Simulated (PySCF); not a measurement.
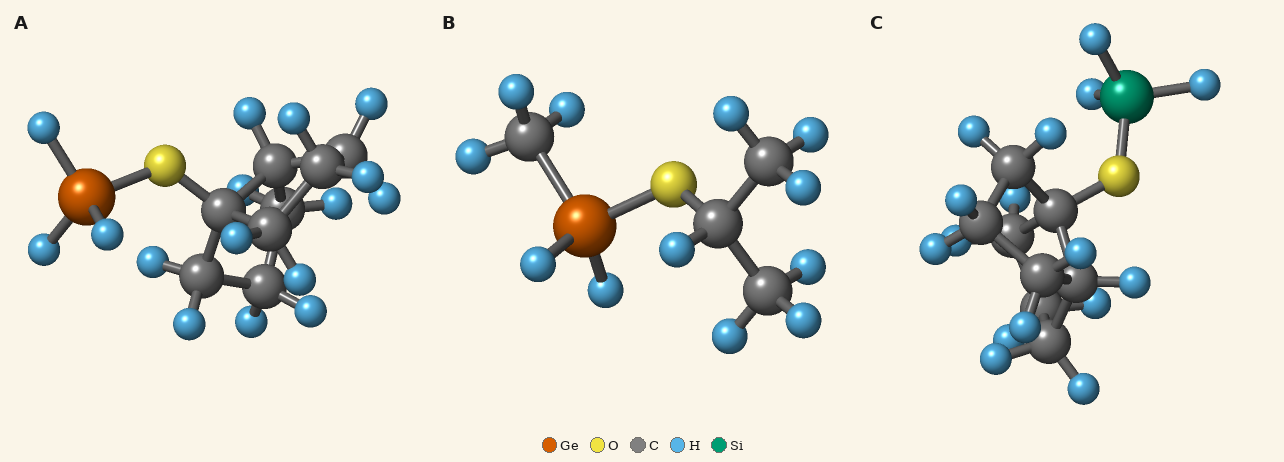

(Drawn from a calculation with PySCF.)

Q: Match each picture to its SMILES.
(1) [GeH3][O][C@]12CCC[C@H]1CCC2
(2) [CH3][GeH2][O]C(C)C
(3) [SiH3]O[C@]12CCC[C@H]1CCC2

A: A is (1), B is (2), C is (3).

Timing: 3 timed runs behind this (inputs of 18 to 26 atoms) took 4.3 to 11 min of wall time each, on one thread of AMD EPYC. The hosts were shared with other jobs, which can slow a run.
